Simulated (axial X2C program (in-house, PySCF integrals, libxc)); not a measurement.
# Relativistic diatomic calculation, with input and output: HsBr⁻

- system: HsBr⁻, single determinant with Ω = 4. The distance is the PBE0 minimum at charge −1.
- method: expectation values, HF and Kohn-Sham, two-component X2C with atomic mean-field Coulomb and Gaunt terms, Hs dyall-acv3z, Br dyall-acv3z (cores contracted) (axial X2C program (in-house, PySCF integrals, libxc))

### The input
```
{"zs": [108, 35], "q": -1, "bas": ["dyall-acv3z", "dyall-acv3z"], "r0": 2.48, "levels": ["PBE0", "HF", "r2SCAN", "B3LYP", "BP86"], "nst": 2}
```

The line is the task of a batch: nuclear charges, charge, bases, the levels to run, a first guess of the distance and further settings. This report covers the levels named above. The log is that of the reference distance, started from orbitals converged before.

Hardware: 1 thread of Arm Neoverse V2, 24 GiB of memory available, shared host.

The run was one of a batch that the task file lists, launched with:
```bash
python <driver script> task.json out
```

### Log
```
two-component X2C + atomic mean field  PBE0
basis functions 348  fitting functions 1623  grid points 5801
iter        total energy     max residual
   1     -45381.673081796     1.05e-05
   2     -45381.673081797     1.43e-05
   3     -45381.673081803     3.29e-06
converged
one-electron -62774.46135908  Coulomb 17429.49801950  exact exchange -186.52377158  xc functional -574.75865098  nuclear repulsion 780.14425011  atomic mean-field constant -55.57156976
```

### Expectation values by level of theory

```tsv
quantity	PBE0	HF	r2SCAN	B3LYP	BP86
effective field for an electron dipole moment (GV/cm)	−148	251	−211	−106	−99.9
field gradient at the first nucleus (a.u.)	−4.88	−11.1	−4.48	−3.69	−2.04
field gradient at the second nucleus (a.u.)	1.90	1.58	1.87	1.91	1.99
A∥/gI, first nucleus (MHz)	1400	2190	2240	1290	1270
A∥/gI, second nucleus (MHz)	11.9	10.8	27.5	12.4	11.8
```

Each column comes from one determinant with 2 or more unpaired spinors, which can mix states, in a basis with contracted cores. The levels disagree widely: the effective field runs from −211 to 251 GV/cm, A∥/gI at the second nucleus runs from 10.8 to 27.5 MHz and the field gradient at the first nucleus runs from −11.1 to −2.04 a.u. They may not all have settled in the same state, and these values aren't reliable properties of the molecule.

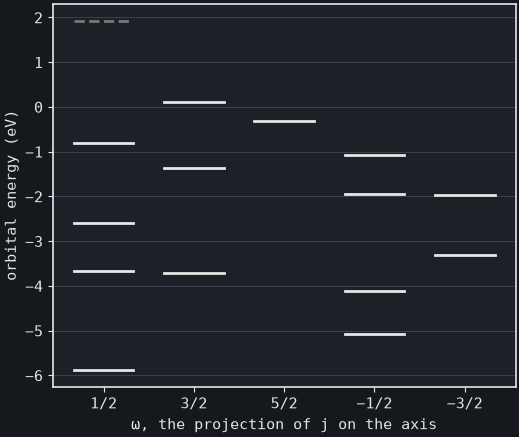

Orbital energies (PBE0) near the frontier at 2.56 Å, filled (solid) and empty (dashed). The highest filled spinor (3/2; 93 % Hs d, 3 % Br p) lies at 0.10 eV, the lowest empty one (1/2; 99 % Hs p) at 1.92 eV. A filled level above zero is held only by the finite basis .

### Results in brief

- outcome: converged; the levels of theory disagree widely; a filled level lies above zero
- wall time: 18 s
- peak memory: 0.84 GiB

### Notes

The highest filled level (PBE0, up to 0.10 eV) lies above zero. That is common for anions, where the functional's self-interaction leaves the outer electrons unbound; only the finite basis holds them, so such levels depend on it.
